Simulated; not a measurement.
**SiNH7ClF: molecular dynamics (part 3 of 5)**

Continued. System: SiNH7ClF. Method: RKS B3LYP-D4/def2-mTZVP. It belongs to a series of runs on one base structure; here: dynamics from the highest image of the converged band.

Geometry of the input (Å):
```
Si -1.2016  0.6335  -0.3666
Cl 0.9978  -1.8555  -1.4672
H  -1.0344  0.9343  -1.7967
H  -1.9757  1.7013  0.3047
H  -1.7839  -0.6861  -0.0968
H  0.7168  -0.3356  0.9465
N  0.4477  0.7058  0.4230
H  1.0700  -1.8604  -0.0278
F  1.0229  -1.4989  1.2515
H  0.5507  1.4589  1.1001
H  1.1895  0.8027  -0.2706
```

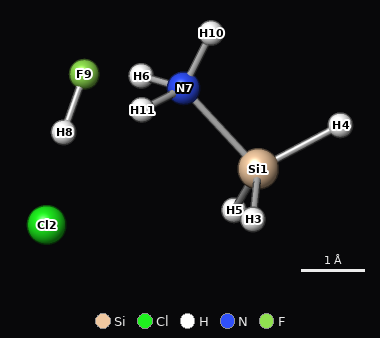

Fig. 1: The geometry at step 32 of the log (ball-and-stick view, seen at a tilt; atoms are numbered from 1 in the order of the input).

```
Total energy: -24725.61659256 eV, -908.6496501516 hartree
Atom 0 at    -1.333035     0.803033    -0.284356 Å, force    -0.793493     1.054394    -0.770840 eV/Å
Atom 1 at     1.119825    -1.760921    -1.464968 Å, force     0.226791    -1.054020    -0.354491 eV/Å
Atom 2 at    -1.487013     2.041859    -1.129329 Å, force     0.107524    -0.442211     0.270043 eV/Å
Atom 3 at    -1.882346     1.008665     1.023925 Å, force    -0.269963     0.188495     0.807824 eV/Å
Atom 4 at    -2.038941    -0.325659    -0.907540 Å, force     0.322818    -0.168437    -0.100794 eV/Å
Atom 5 at     0.734960     0.229728     0.843064 Å, force    -0.358461    -0.130154    -0.500290 eV/Å
Atom 6 at     0.411264     0.521860    -0.097253 Å, force     1.001267     0.306392     0.558335 eV/Å
Atom 7 at     1.136452    -2.159664     0.643598 Å, force    -0.116517     0.813581     1.212837 eV/Å
Atom 8 at     1.045042    -1.767533     1.555894 Å, force     0.108421    -0.651736    -1.428518 eV/Å
Atom 9 at     1.108471     1.199429    -0.431435 Å, force    -0.627921     0.005144     0.022679 eV/Å
Atom 10 at     0.622025    -0.410033    -0.763231 Å, force     0.399533     0.078553     0.283214 eV/Å
Dipole moment:    -0.406786     1.171959     0.246445 e Å
```

Trajectory as extended XYZ (Å, eV, eV/Å), 69 of the 201 frames kept, from step=0 to step=200
```
11
Properties=species:S:1:pos:R:3:forces:R:3 step=0 time_fs=0.0 energy=-24725.65097 temperature=300.0
Si   -1.2016    0.6335   -0.3666    0.0023  -0.0001   0.0007
Cl    0.9978   -1.8555   -1.4672    0.0102   0.0050  -0.0129
H    -1.0344    0.9343   -1.7967   -0.0046  -0.0008   0.0018
H    -1.9757    1.7013    0.3047    0.0009  -0.0012   0.0038
H    -1.7839   -0.6861   -0.0968    0.0010   0.0002  -0.0011
H     0.7168   -0.3356    0.9465    0.0003  -0.0119   0.0047
N     0.4477    0.7058    0.4230    0.0132   0.0061   0.0122
H     1.0700   -1.8604   -0.0278   -0.0074  -0.0047   0.0266
F     1.0229   -1.4989    1.2515   -0.0066   0.0065  -0.0210
H     0.5507    1.4589    1.1001   -0.0071   0.0079  -0.0096
H     1.1895    0.8027   -0.2706   -0.0021  -0.0069  -0.0052
11
Properties=species:S:1:pos:R:3:forces:R:3 step=3 time_fs=1.5 energy=-24725.59468 temperature=252.4
Si   -1.2028    0.6378   -0.3645   -0.3337  -0.0959   0.5909
Cl    0.9992   -1.8576   -1.4663    0.0259  -0.0092   0.0676
H    -0.9985    0.9552   -1.7574   -0.0312   0.1462  -0.5485
H    -2.0028    1.7073    0.3348    0.2634  -0.3396  -0.2136
H    -1.7616   -0.7046   -0.1236   -0.0160   0.1494  -0.0118
H     0.7101   -0.3134    0.9844    0.0889  -0.0943  -0.4591
N     0.4463    0.7035    0.4153   -0.2759  -0.8323  -0.3660
H     1.0784   -1.8671   -0.0124   -0.0513   0.1030  -0.0155
F     1.0238   -1.5015    1.2497   -0.0095   0.0146   0.0765
H     0.5183    1.4456    1.0634    0.1830   1.1247   0.9408
H     1.1760    0.8248   -0.2815    0.1563  -0.1666  -0.0614
11
Properties=species:S:1:pos:R:3:forces:R:3 step=6 time_fs=3.0 energy=-24725.52552 temperature=193.3
Si   -1.2042    0.6420   -0.3619   -0.5555  -0.2392   0.8550
Cl    1.0007   -1.8596   -1.4653    0.0397  -0.0181   0.1248
H    -0.9633    0.9791   -1.7296   -0.0734   0.2517  -0.8651
H    -2.0243    1.7063    0.3605    0.4248  -0.5298  -0.3500
H    -1.7398   -0.7199   -0.1506   -0.0465   0.2601  -0.0173
H     0.7053   -0.2931    1.0125    0.1551  -0.1324  -0.8118
N     0.4444    0.7001    0.4071   -0.3099  -0.6242   0.0750
H     1.0857   -1.8717    0.0027   -0.0890   0.1873  -0.0324
F     1.0246   -1.5040    1.2480   -0.0034   0.0007   0.1399
H     0.4895    1.4545    1.0453    0.2448   1.1294   0.9089
H     1.1657    0.8435   -0.2935    0.2132  -0.2853  -0.0270
11
Properties=species:S:1:pos:R:3:forces:R:3 step=9 time_fs=4.5 energy=-24725.50187 temperature=172.6
Si   -1.2061    0.6461   -0.3587   -0.5761  -0.3411   0.5900
Cl    1.0021   -1.8617   -1.4643    0.0495  -0.0158   0.1536
H    -0.9298    1.0083   -1.7196   -0.1760   0.2513  -0.7567
H    -2.0370    1.6941    0.3788    0.4538  -0.5454  -0.3753
H    -1.7189   -0.7297   -0.1779   -0.0940   0.2951  -0.0153
H     0.7037   -0.2756    1.0235    0.1788  -0.1148  -0.9751
N     0.4422    0.6958    0.3992   -0.1645   0.6114   1.1495
H     1.0911   -1.8722    0.0171   -0.1143   0.2328  -0.0120
F     1.0255   -1.5065    1.2464    0.0151  -0.0403   0.1431
H     0.4660    1.4859    1.0453    0.2782   0.0240   0.0026
H     1.1597    0.8560   -0.3060    0.1494  -0.3573   0.0957
11
Properties=species:S:1:pos:R:3:forces:R:3 step=12 time_fs=6.0 energy=-24725.48040 temperature=154.4
Si   -1.2084    0.6498   -0.3551   -0.3838  -0.3967  -0.1061
Cl    1.0036   -1.8638   -1.4632    0.0537   0.0010   0.1556
H    -0.9002    1.0427   -1.7255   -0.3347   0.1472  -0.3159
H    -2.0400    1.6705    0.3892    0.3469  -0.3888  -0.2768
H    -1.7001   -0.7333   -0.2056   -0.1528   0.2456  -0.0075
H     0.7059   -0.2605    1.0138    0.1529  -0.0690  -0.9114
N     0.4396    0.6924    0.3930    0.0168   1.6455   1.8030
H     1.0941   -1.8679    0.0314   -0.1242   0.2328   0.0479
F     1.0263   -1.5091    1.2450    0.0447  -0.1015   0.0765
H     0.4486    1.5181    1.0457    0.3482  -0.9313  -0.6790
H     1.1569    0.8610   -0.3164    0.0323  -0.3847   0.2137
11
Properties=species:S:1:pos:R:3:forces:R:3 step=15 time_fs=7.5 energy=-24725.48658 temperature=159.7
Si   -1.2110    0.6533   -0.3515   -0.0497  -0.4757  -0.9519
Cl    1.0052   -1.8659   -1.4619    0.0517   0.0316   0.1365
H    -0.8778    1.0802   -1.7380   -0.4936   0.0024   0.1884
H    -2.0358    1.6387    0.3939    0.1217  -0.0864  -0.0594
H    -1.6846   -0.7318   -0.2334   -0.2113   0.1309   0.0027
H     0.7114   -0.2470    0.9849    0.0870  -0.0476  -0.6243
N     0.4371    0.6915    0.3895    0.1531   1.9259   1.6891
H     1.0944   -1.8586    0.0468   -0.1187   0.1884   0.1394
F     1.0272   -1.5118    1.2437    0.0807  -0.1716  -0.0475
H     0.4386    1.5315    1.0327    0.4227  -1.1388  -0.6914
H     1.1549    0.8577   -0.3224   -0.0437  -0.3591   0.2183
11
Properties=species:S:1:pos:R:3:forces:R:3 step=18 time_fs=9.0 energy=-24725.50945 temperature=178.9
Si   -1.2136    0.6564   -0.3487    0.2995  -0.6015  -1.6825
Cl    1.0067   -1.8679   -1.4606    0.0436   0.0742   0.1058
H    -0.8660    1.1178   -1.7467   -0.5983  -0.1193   0.5477
H    -2.0291    1.6051    0.3974   -0.1594   0.2767   0.2243
H    -1.6737   -0.7274   -0.2612   -0.2545  -0.0057   0.0125
H     0.7187   -0.2346    0.9428    0.0033  -0.0948  -0.1655
N     0.4349    0.6935    0.3885    0.2072   1.3948   0.8811
H     1.0922   -1.8453    0.0652   -0.0998   0.1065   0.2437
F     1.0282   -1.5147    1.2424    0.1158  -0.2372  -0.1956
H     0.4378    1.5217    1.0058    0.4774  -0.5204  -0.0453
H     1.1521    0.8468   -0.3240   -0.0348  -0.2733   0.0737
11
Properties=species:S:1:pos:R:3:forces:R:3 step=21 time_fs=10.5 energy=-24725.49170 temperature=163.9
Si   -1.2160    0.6590   -0.3472    0.4989  -0.6875  -2.0820
Cl    1.0083   -1.8699   -1.4592    0.0295   0.1271   0.0726
H    -0.8669    1.1530   -1.7440   -0.6247  -0.1818   0.6782
H    -2.0257    1.5774    0.4056   -0.3700   0.5385   0.4507
H    -1.6681   -0.7231   -0.2887   -0.2679  -0.1096   0.0214
H     0.7261   -0.2243    0.8972   -0.0786  -0.1946   0.3466
N     0.4329    0.6975    0.3889    0.1996   0.3082  -0.3130
H     1.0879   -1.8298    0.0888   -0.0696  -0.0033   0.3302
F     1.0294   -1.5179    1.2408    0.1422  -0.2876  -0.3170
H     0.4471    1.5017    0.9786    0.5177   0.6296   0.9600
H     1.1486    0.8301   -0.3241    0.0232  -0.1389  -0.1477
11
Properties=species:S:1:pos:R:3:forces:R:3 step=24 time_fs=12.0 energy=-24725.48876 temperature=162.0
Si   -1.2180    0.6611   -0.3473    0.4112  -0.6268  -1.9874
Cl    1.0099   -1.8719   -1.4578    0.0101   0.1864   0.0399
H    -0.8811    1.1843   -1.7271   -0.5713  -0.1665   0.5638
H    -2.0299    1.5608    0.4233   -0.3806   0.5462   0.4826
H    -1.6683   -0.7211   -0.3157   -0.2446  -0.1384   0.0312
H     0.7318   -0.2181    0.8589   -0.1588  -0.2421   0.7447
N     0.4312    0.7021    0.3888    0.2291  -0.2383  -0.9677
H     1.0820   -1.8143    0.1194   -0.0299  -0.1320   0.3524
F     1.0307   -1.5214    1.2388    0.1555  -0.3187  -0.3446
H     0.4677    1.4941    0.9712    0.5331   1.1184   1.3857
H     1.1455    0.8104   -0.3273    0.0462   0.0117  -0.3009
11
Properties=species:S:1:pos:R:3:forces:R:3 step=26 time_fs=13.0 energy=-24725.53597 temperature=201.9
Si   -1.2192    0.6622   -0.3481    0.1877  -0.5112  -1.6389
Cl    1.0110   -1.8731   -1.4569   -0.0052   0.2262   0.0158
H    -0.8975    1.2032   -1.7089   -0.4960  -0.1074   0.3588
H    -2.0373    1.5563    0.4407   -0.2655   0.4034   0.3774
H    -1.6713   -0.7213   -0.3334   -0.2098  -0.1100   0.0396
H     0.7338   -0.2168    0.8417   -0.2171  -0.1833   0.8761
N     0.4303    0.7050    0.3880    0.3600   0.1143  -0.7423
H     1.0777   -1.8054    0.1440    0.0013  -0.2262   0.2973
F     1.0316   -1.5239    1.2373    0.1561  -0.3251  -0.2687
H     0.4877    1.5017    0.9822    0.4768   0.6205   0.9900
H     1.1440    0.7972   -0.3327    0.0117   0.0987  -0.3052
11
Properties=species:S:1:pos:R:3:forces:R:3 step=29 time_fs=14.5 energy=-24725.59564 temperature=252.7
Si   -1.2209    0.6636   -0.3505   -0.2887  -0.3221  -0.8218
Cl    1.0126   -1.8748   -1.4554   -0.0303   0.2807  -0.0277
H    -0.9307    1.2300   -1.6761   -0.3418   0.0482  -0.0911
H    -2.0526    1.5561    0.4732    0.0076   0.0730   0.1048
H    -1.6795   -0.7235   -0.3591   -0.1359  -0.0150   0.0555
H     0.7327   -0.2177    0.8316   -0.3066   0.0539   0.8374
N     0.4295    0.7097    0.3859    0.7481   0.9609   0.0809
H     1.0714   -1.7965    0.1857    0.0530  -0.3791   0.0404
F     1.0332   -1.5280    1.2348    0.1428  -0.2968   0.0576
H     0.5258    1.5216    1.0140    0.2512  -0.5807  -0.0751
H     1.1417    0.7794   -0.3462   -0.0993   0.1770  -0.1609
11
Properties=species:S:1:pos:R:3:forces:R:3 step=32 time_fs=16.0 energy=-24725.58514 temperature=244.2
Si   -1.2228    0.6647   -0.3534   -0.7508  -0.1921   0.0579
Cl    1.0142   -1.8764   -1.4540   -0.0555   0.3213  -0.0779
H    -0.9712    1.2578   -1.6453   -0.1788   0.2320  -0.5597
H    -2.0676    1.5575    0.5078    0.2714  -0.2438  -0.1750
H    -1.6907   -0.7259   -0.3837   -0.0483   0.0985   0.0737
H     0.7250   -0.2173    0.8392   -0.3612   0.3405   0.5695
N     0.4298    0.7158    0.3839    1.1349   1.2244   0.6849
H     1.0662   -1.7957    0.2279    0.1021  -0.5349  -0.4643
F     1.0350   -1.5324    1.2324    0.1131  -0.2032   0.6653
H     0.5692    1.5300    1.0449   -0.0342  -1.2190  -0.8364
H     1.1373    0.7653   -0.3629   -0.1927   0.1765   0.0619
11
Properties=species:S:1:pos:R:3:forces:R:3 step=35 time_fs=17.5 energy=-24725.57982 temperature=239.9
Si   -1.2252    0.6657   -0.3564   -1.0361  -0.0682   0.6458
Cl    1.0158   -1.8777   -1.4526   -0.0769   0.3390  -0.1236
H    -1.0156    1.2904   -1.6262   -0.0576   0.3278  -0.7954
H    -2.0771    1.5538    0.5389    0.4330  -0.4436  -0.3606
H    -1.7028   -0.7263   -0.4067    0.0370   0.1780   0.0889
H     0.7098   -0.2098    0.8588   -0.3323   0.4647   0.1941
N     0.4319    0.7237    0.3830    1.2205   0.7649   0.7575
H     1.0632   -1.8063    0.2600    0.1314  -0.6247  -1.0018
F     1.0368   -1.5371    1.2308    0.0749  -0.0791   1.3131
H     0.6120    1.5135    1.0587   -0.2264  -0.9673  -0.9400
H     1.1289    0.7548   -0.3784   -0.1675   0.1085   0.2220
11
Properties=species:S:1:pos:R:3:forces:R:3 step=38 time_fs=19.0 energy=-24725.61677 temperature=271.1
Si   -1.2285    0.6666   -0.3588   -1.0891   0.1594   0.7421
Cl    1.0173   -1.8789   -1.4513   -0.0909   0.3285  -0.1492
H    -1.0614    1.3299   -1.6236    0.0080   0.2355  -0.6413
H    -2.0774    1.5408    0.5624    0.4604  -0.4962  -0.4125
H    -1.7142   -0.7229   -0.4277    0.1063   0.1873   0.0953
H     0.6875   -0.1928    0.8827   -0.2053   0.2997  -0.1520
N     0.4358    0.7327    0.3831    0.8469  -0.2191   0.2372
H     1.0630   -1.8301    0.2713    0.1258  -0.5125  -1.0732
F     1.0388   -1.5418    1.2306    0.0405  -0.0550   1.4682
H     0.6503    1.4775    1.0535   -0.2061   0.0729  -0.3560
H     1.1171    0.7466   -0.3894    0.0037  -0.0005   0.2413
11
Properties=species:S:1:pos:R:3:forces:R:3 step=41 time_fs=20.5 energy=-24725.62377 temperature=277.1
Si   -1.2326    0.6677   -0.3608   -0.9416   0.4842   0.4283
Cl    1.0187   -1.8798   -1.4501   -0.0957   0.2915  -0.1462
H    -1.1070    1.3741   -1.6343    0.0492  -0.0178  -0.2050
H    -2.0680    1.5173    0.5773    0.3504  -0.4044  -0.3207
H    -1.7234   -0.7157   -0.4468    0.1502   0.1164   0.0886
H     0.6609   -0.1697    0.9035   -0.0118  -0.1025  -0.3571
N     0.4409    0.7414    0.3836    0.1445  -1.2077  -0.5711
H     1.0654   -1.8645    0.2604    0.0905  -0.1717  -0.5756
F     1.0408   -1.5467    1.2320    0.0135  -0.1972   1.0031
H     0.6845    1.4435    1.0411   -0.0047   1.3293   0.5137
H     1.1056    0.7384   -0.3954    0.2557  -0.1199   0.1419
11
Properties=species:S:1:pos:R:3:forces:R:3 step=44 time_fs=22.0 energy=-24725.60005 temperature=257.0
Si   -1.2374    0.6691   -0.3624   -0.6481   0.7767  -0.0654
Cl    1.0201   -1.8806   -1.4489   -0.0915   0.2389  -0.1229
H    -1.1516    1.4179   -1.6494    0.0942  -0.3037   0.2597
H    -2.0513    1.4854    0.5854    0.1180  -0.1885  -0.0911
H    -1.7293   -0.7060   -0.4639    0.1663  -0.0145   0.0686
H     0.6341   -0.1489    0.9169    0.1904  -0.5165  -0.3858
N     0.4463    0.7483    0.3833   -0.3127  -1.1944  -0.7108
H     1.0697   -1.9025    0.2373    0.0460   0.2237   0.0237
F     1.0428   -1.5517    1.2346   -0.0110  -0.3912   0.3873
H     0.7183    1.4364    1.0385   -0.0091   1.5833   0.5971
H     1.0995    0.7276   -0.3983    0.4574  -0.2139   0.0395
11
Properties=species:S:1:pos:R:3:forces:R:3 step=47 time_fs=23.5 energy=-24725.57348 temperature=233.9
Si   -1.2427    0.6711   -0.3640   -0.2708   0.9233  -0.5305
Cl    1.0215   -1.8812   -1.4479   -0.0803   0.1876  -0.0930
H    -1.1941    1.4553   -1.6592    0.1448  -0.5082   0.5700
H    -2.0321    1.4495    0.5918   -0.1810   0.0933   0.2289
H    -1.7317   -0.6967   -0.4796    0.1641  -0.1572   0.0406
H     0.6113   -0.1388    0.9222    0.3472  -0.6785  -0.3084
N     0.4513    0.7535    0.3820   -0.1774  -0.2425  -0.0649
H     1.0751   -1.9359    0.2144    0.0077   0.5154   0.4049
F     1.0449   -1.5572    1.2376   -0.0362  -0.5194  -0.0420
H     0.7512    1.4614    1.0470   -0.3967   0.6327  -0.2733
H     1.1030    0.7124   -0.4002    0.4788  -0.2463   0.0677
11
Properties=species:S:1:pos:R:3:forces:R:3 step=50 time_fs=25.0 energy=-24725.52558 temperature=193.3
Si   -1.2482    0.6738   -0.3661    0.0810   0.9130  -0.7794
Cl    1.0227   -1.8817   -1.4469   -0.0654   0.1524  -0.0670
H    -1.2336    1.4819   -1.6570    0.1911  -0.5772   0.6614
H    -2.0168    1.4155    0.6030   -0.4293   0.3242   0.5101
H    -1.7306   -0.6907   -0.4944    0.1619  -0.2503   0.0149
H     0.5958   -0.1427    0.9209    0.4261  -0.4904  -0.2249
N     0.4561    0.7583    0.3805    0.1811   0.4115   0.3784
H     1.0806   -1.9584    0.1998   -0.0190   0.6633   0.5671
F     1.0468   -1.5633    1.2406   -0.0618  -0.5555  -0.2656
H     0.7755    1.4999    1.0499   -0.7638  -0.3914  -1.0248
H     1.1164    0.6919   -0.4003    0.2980  -0.1997   0.2299
11
Properties=species:S:1:pos:R:3:forces:R:3 step=53 time_fs=26.5 energy=-24725.52616 temperature=193.9
Si   -1.2536    0.6773   -0.3687    0.2728   0.7940  -0.6350
Cl    1.0240   -1.8821   -1.4459   -0.0501   0.1425  -0.0529
H    -1.2689    1.4964   -1.6410    0.2245  -0.4929   0.5283
H    -2.0104    1.3882    0.6249   -0.4929   0.3812   0.5802
H    -1.7260   -0.6899   -0.5089    0.1741  -0.2493   0.0020
H     0.5894   -0.1568    0.9147    0.4190  -0.0750  -0.1485
N     0.4611    0.7636    0.3795    0.3630   0.2185   0.2196
H     1.0858   -1.9668    0.1972   -0.0328   0.6806   0.5926
F     1.0487   -1.5701    1.2433   -0.0840  -0.5148  -0.3507
H     0.7840    1.5311    1.0319   -0.8311  -0.7971  -1.1040
H     1.1361    0.6673   -0.3956    0.0376  -0.0877   0.3686
11
Properties=species:S:1:pos:R:3:forces:R:3 step=56 time_fs=28.0 energy=-24725.58842 temperature=246.7
Si   -1.2589    0.6813   -0.3718    0.2623   0.5744  -0.0500
Cl    1.0252   -1.8825   -1.4450   -0.0377   0.1617  -0.0583
H    -1.2994    1.5005   -1.6139    0.2382  -0.2570   0.1914
H    -2.0142    1.3688    0.6588   -0.3367   0.2465   0.3701
H    -1.7176   -0.6944   -0.5233    0.1993  -0.1526   0.0056
H     0.5919   -0.1725    0.9054    0.3338   0.3649  -0.0253
N     0.4666    0.7692    0.3789    0.1765  -0.7320  -0.4477
H     1.0902   -1.9608    0.2072   -0.0333   0.5811   0.5252
F     1.0505   -1.5774    1.2457   -0.0977  -0.4139  -0.3249
H     0.7751    1.5463    0.9912   -0.5607  -0.4244  -0.5098
H     1.1568    0.6408   -0.3832   -0.1439   0.0515   0.3237
11
Properties=species:S:1:pos:R:3:forces:R:3 step=59 time_fs=29.5 energy=-24725.61077 temperature=265.8
Si   -1.2640    0.6858   -0.3749    0.1412   0.2303   0.7897
Cl    1.0264   -1.8827   -1.4441   -0.0303   0.2078  -0.0891
H    -1.3249    1.4992   -1.5829    0.2293   0.0860  -0.2711
H    -2.0251    1.3546    0.7004   -0.0610   0.0273  -0.0093
H    -1.7049   -0.7020   -0.5376    0.2210  -0.0038   0.0200
H     0.6014   -0.1806    0.8956    0.1880   0.6805   0.1721
N     0.4724    0.7736    0.3775   -0.3272  -2.0543  -1.3249
H     1.0940   -1.9424    0.2283   -0.0200   0.3714   0.3444
F     1.0522   -1.5851    1.2476   -0.0989  -0.2598  -0.1488
H     0.7544    1.5534    0.9402   -0.0796   0.5377   0.4576
H     1.1746    0.6154   -0.3642   -0.1624   0.1769   0.0595
11
Properties=species:S:1:pos:R:3:forces:R:3 step=62 time_fs=31.0 energy=-24725.57566 temperature=236.3
Si   -1.2689    0.6904   -0.3774    0.0318  -0.1677   1.5318
Cl    1.0276   -1.8828   -1.4433   -0.0272   0.2701  -0.1433
H    -1.3454    1.4998   -1.5576    0.2067   0.4093  -0.6725
H    -2.0374    1.3410    0.7418    0.1984  -0.1539  -0.3798
H    -1.6875   -0.7097   -0.5514    0.2193   0.1346   0.0328
H     0.6150   -0.1743    0.8896    0.0152   0.7793   0.4194
N     0.4776    0.7749    0.3741   -0.7157  -2.6016  -1.6738
H     1.0974   -1.9162    0.2566    0.0060   0.0694  -0.0187
F     1.0538   -1.5932    1.2494   -0.0909  -0.0561   0.2584
H     0.7318    1.5714    0.8982    0.2081   1.0486   0.9626
H     1.1891    0.5938   -0.3442   -0.0516   0.2680  -0.3168
```

Run time: the B3LYP-D4/def2-mTZVP dynamics run behind this (11 atoms in its input) needed 8.5 min of wall time on 2 threads of Arm Neoverse V1, with a peak memory of 0.21 GiB. Launch command: `dft run input.yaml --threads 2 --pin off --max-ram 3072MiB --backend cpu --events-out ev --progress --plain --runs-dir out`. The host was shared with other jobs. The program was a development build.
